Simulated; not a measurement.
Nudged elastic band of CH$_{7}$AlS (part 2 of 2)

The same run, continued: CH$_{7}$AlS; RKS PBE0/def2-SVP. It belongs to a series of runs on one base structure; here: band between the two ends.

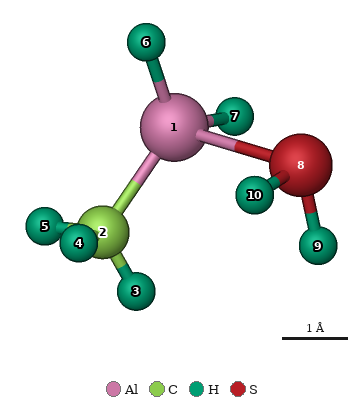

Fig. 1: The input geometry (ball-and-stick view, seen at a tilt; atoms are numbered from 1 in the order of the input). Sticks mark near contacts.

### The last band as extended XYZ, continued
```
10
Properties=species:S:1:pos:R:3:forces:R:3 image=8 energy=-18569.43799
Al    0.1145   -0.6433   -0.1829   -0.0109  -0.1035  -0.1168
C    -0.0641   -0.1347    2.4148   -0.0105   0.0211   0.0932
H    -0.9497   -0.1789    3.0591    0.0004   0.1091   0.1297
H     0.8662   -0.1778    2.9913    0.0010   0.0798   0.1078
H    -0.0984    0.8008    1.8362    0.0101  -0.0591  -0.0628
H     1.6043   -0.1121   -0.2810   -0.0176  -0.0283  -0.0037
H    -1.1633    0.2152   -0.5647   -0.0027  -0.0001   0.0293
S    -0.1319   -2.8395    0.0705   -0.0019  -0.0594  -0.2130
H    -1.4658   -2.7450    0.2752    0.0121  -0.0383  -0.0768
H    -0.1050   -1.0728    1.8260    0.0200   0.0787   0.1132
10
Properties=species:S:1:pos:R:3:forces:R:3 image=9 energy=-18569.54383
Al    0.0813   -0.7107   -0.2556   -0.0034  -0.0110  -0.0102
C    -0.0355   -0.0804    2.5257    0.0016   0.0019   0.0183
H    -0.9109   -0.0071    3.1834    0.0053   0.0299   0.0199
H     0.8948   -0.0475    3.1054    0.0013   0.0238   0.0202
H    -0.0546    0.7676    1.8244    0.0065  -0.0051  -0.0032
H     1.5684   -0.1719   -0.3270   -0.0050  -0.0090  -0.0071
H    -1.2083    0.1730   -0.5192   -0.0057  -0.0072   0.0062
S    -0.1472   -2.8988   -0.1077   -0.0041  -0.0096  -0.0274
H    -1.4945   -2.8494   -0.0081   -0.0001  -0.0178  -0.0458
H    -0.0865   -1.0631    2.0231    0.0035   0.0041   0.0292
10
Properties=species:S:1:pos:R:3:forces:R:3 image=10 energy=-18569.55973
Al    0.0198   -0.7519   -0.3129   -0.0229   0.0041   0.0029
C     0.0084   -0.0323    2.6091    0.0057   0.0030  -0.0077
H    -0.9249    0.1911    3.1410   -0.0052   0.0025   0.0015
H     0.8574   -0.0287    3.3046    0.0008  -0.0016   0.0001
H     0.1775    0.7426    1.8463   -0.0010   0.0020   0.0047
H     1.4863   -0.1664   -0.4165    0.0028  -0.0067  -0.0019
H    -1.3104    0.0989   -0.4534    0.0041   0.0040  -0.0016
S    -0.1422   -2.9422   -0.2247    0.0017  -0.0132  -0.0020
H    -1.4942   -2.9576   -0.2198    0.0149   0.0111   0.0005
H    -0.0709   -1.0417    2.1707   -0.0008  -0.0053   0.0034
```

This output came from the following input.

### The input
```yaml
crystal:
  periodic: [false, false, false]
  atoms:
    - { symbol: Al, position_ang: [0.087628, -0.082909, 0.250305] }
    - { symbol: C, position_ang: [-0.127944, 0.2848, 2.178024] }
    - { symbol: H, position_ang: [-1.131488, 0.029297, 2.558615] }
    - { symbol: H, position_ang: [0.616491, -0.236482, 2.803603] }
    - { symbol: H, position_ang: [0.009566, 1.364254, 2.368321] }
    - { symbol: H, position_ang: [1.56689, -0.16773, -0.359347] }
    - { symbol: H, position_ang: [-1.126111, 0.251073, -0.741167] }
    - { symbol: S, position_ang: [-0.311612, -2.644175, 0.200682] }
    - { symbol: H, position_ang: [-1.444129, -2.688324, 0.937878] }
    - { symbol: H, position_ang: [0.46761, -2.998002, 1.247488] }
basis:
  gaussian: { orbitals: def2-SVP }
hamiltonian:
  xc: pbe0
neb:
  order_check: false
  images: 9
  f_tol: 0.05
  max_iterations: 60
  final_atoms:
    - { symbol: Al, position_ang: [0.01975884, -0.75193814, -0.31294869] }
    - { symbol: C, position_ang: [0.00841002, -0.03230508, 2.60911811] }
    - { symbol: H, position_ang: [-0.92485447, 0.19108017, 3.14101772] }
    - { symbol: H, position_ang: [0.85744381, -0.02867552, 3.30455447] }
    - { symbol: H, position_ang: [0.17751861, 0.74264472, 1.84630061] }
    - { symbol: H, position_ang: [1.48633287, -0.166374, -0.41651408] }
    - { symbol: H, position_ang: [-1.31039469, 0.09892888, -0.45344674] }
    - { symbol: S, position_ang: [-0.14223687, -2.94223672, -0.22465881] }
    - { symbol: H, position_ang: [-1.49418624, -2.9576054, -0.21975382] }
    - { symbol: H, position_ang: [-0.07089087, -1.04171691, 2.17073322] }
  initial_path:
    images:
      - { positions_ang: [[0.087628, -0.082909, 0.250305], [-0.127944, 0.2848, 2.178024], [-1.131488, 0.029297, 2.558615], [0.616491, -0.236482, 2.803603], [0.009566, 1.364254, 2.368321], [1.56689, -0.16773, -0.359347], [-1.126111, 0.251073, -0.741167], [-0.311612, -2.644175, 0.200682], [-1.444129, -2.688324, 0.937878], [0.46761, -2.998002, 1.247488]] }
      - { positions_ang: [[0.08823849, -0.08146084, 0.19463063], [-0.1019643, 0.23857226, 2.19974434], [-1.11118439, -0.01000189, 2.573044], [0.63401911, -0.32622197, 2.78811689], [0.06549153, 1.30646807, 2.41703718], [1.54697702, -0.17599489, -0.43740431], [-1.14614954, 0.19500943, -0.76551986], [-0.33579482, -2.59673244, 0.33878275], [-1.35595709, -2.78873083, 0.72650602], [0.32322498, -2.64910489, 1.40946435]] }
      - { positions_ang: [[0.08884898, -0.08001268, 0.13895627], [-0.07598461, 0.19234452, 2.22146469], [-1.09088078, -0.04930079, 2.587473], [0.65154723, -0.41596194, 2.77263078], [0.12141707, 1.24868214, 2.46575337], [1.52706405, -0.18425979, -0.51546162], [-1.16618807, 0.13894586, -0.78987272], [-0.35997763, -2.54928988, 0.4768835], [-1.26778518, -2.88913767, 0.51513404], [0.17883996, -2.30020779, 1.57144069]] }
      - { positions_ang: [[0.08945946, -0.07856451, 0.0832819], [-0.05000491, 0.14611679, 2.24318503], [-1.07057718, -0.08859968, 2.601902], [0.66907534, -0.50570191, 2.75714467], [0.1773426, 1.19089621, 2.51446955], [1.50715107, -0.19252468, -0.59351892], [-1.18622661, 0.08288229, -0.81422559], [-0.38416045, -2.50184732, 0.61498425], [-1.17961327, -2.9895445, 0.30376206], [0.03445493, -1.95131068, 1.73341704]] }
      - { positions_ang: [[0.09006995, -0.07711635, 0.02760754], [-0.02402522, 0.09988905, 2.26490537], [-1.05027357, -0.12789858, 2.616331], [0.68660345, -0.59544188, 2.74165857], [0.23326814, 1.13311028, 2.56318574], [1.4872381, -0.20078958, -0.67157623], [-1.20626514, 0.02681872, -0.83857845], [-0.40834326, -2.45440476, 0.753085], [-1.09144136, -3.08995133, 0.09239007], [-0.10993009, -1.60241357, 1.89539339]] }
      - { positions_ang: [[0.09068044, -0.07566819, -0.02806683], [0.00195448, 0.05366131, 2.28662572], [-1.02996996, -0.16719747, 2.63076], [0.70413156, -0.68518185, 2.72617246], [0.28919367, 1.07532436, 2.61190192], [1.46732512, -0.20905447, -0.74963354], [-1.22630368, -0.02924485, -0.86293131], [-0.43252608, -2.40696219, 0.89118575], [-1.00326945, -3.19035817, -0.11898191], [-0.25431511, -1.25351646, 2.05736974]] }
      - { positions_ang: [[0.07649612, -0.21092218, -0.0850432], [0.00324558, 0.03646803, 2.3511242], [-1.00894686, -0.09554195, 2.73281155], [0.73479401, -0.55388059, 2.84184886], [0.26685866, 1.00878843, 2.45878166], [1.47112667, -0.20051837, -0.68300965], [-1.24312188, -0.00361011, -0.7810344], [-0.37446823, -2.5140171, 0.66801684], [-1.10145281, -3.14380761, -0.13913629], [-0.21763026, -1.21115655, 2.08004243]] }
      - { positions_ang: [[0.0623118, -0.34617617, -0.14201957], [0.00453669, 0.01927475, 2.41562268], [-0.98792376, -0.02388642, 2.83486309], [0.76545646, -0.42257932, 2.95752526], [0.24452365, 0.9422525, 2.30566139], [1.47492822, -0.19198228, -0.61638575], [-1.25994008, 0.02202464, -0.69913748], [-0.31641039, -2.621072, 0.44484793], [-1.19963617, -3.09725706, -0.15929067], [-0.18094542, -1.16879664, 2.10271513]] }
      - { positions_ang: [[0.04812748, -0.48143016, -0.19899595], [0.0058278, 0.00208147, 2.48012116], [-0.96690066, 0.04776911, 2.93691463], [0.79611891, -0.29127805, 3.07320167], [0.22218864, 0.87571657, 2.15254113], [1.47872977, -0.18344619, -0.54976186], [-1.27675829, 0.04765938, -0.61724057], [-0.25835255, -2.72812691, 0.22167902], [-1.29781953, -3.05070651, -0.17944505], [-0.14426057, -1.12643673, 2.12538783]] }
      - { positions_ang: [[0.03394316, -0.61668415, -0.25597232], [0.00711891, -0.0151118, 2.54461963], [-0.94587757, 0.11942464, 3.03896617], [0.82678136, -0.15997678, 3.18887807], [0.19985363, 0.80918064, 1.99942087], [1.48253132, -0.17491009, -0.48313797], [-1.29357649, 0.07329413, -0.53534365], [-0.20029471, -2.83518181, -0.0014899], [-1.39600289, -3.00415595, -0.19959943], [-0.10757572, -1.08407682, 2.14806052]] }
      - { positions_ang: [[0.01975884, -0.75193814, -0.31294869], [0.00841002, -0.03230508, 2.60911811], [-0.92485447, 0.19108017, 3.14101772], [0.85744381, -0.02867552, 3.30455447], [0.17751861, 0.74264472, 1.84630061], [1.48633287, -0.166374, -0.41651408], [-1.31039469, 0.09892888, -0.45344674], [-0.14223687, -2.94223672, -0.22465881], [-1.49418624, -2.9576054, -0.21975382], [-0.07089087, -1.04171691, 2.17073322]] }
```

Run as:
```bash
dft run input.yaml --threads 2 --pin off --max-ram 3072MiB --backend cpu --events-out ev --progress --plain --runs-dir out
```

### Results in brief

```tsv
quantity	value
outcome	converged
highest image above the start	0.625 eV
highest image above the end	1.459 eV
hardware	2 threads of Arm Neoverse V2, 24 GiB of memory available, shared host
wall time	2.8 min (CPU time 5.4 min)
peak memory	0.16 GiB
```

### Notes

Whether the highest image is a saddle point, and of what order, was not checked.
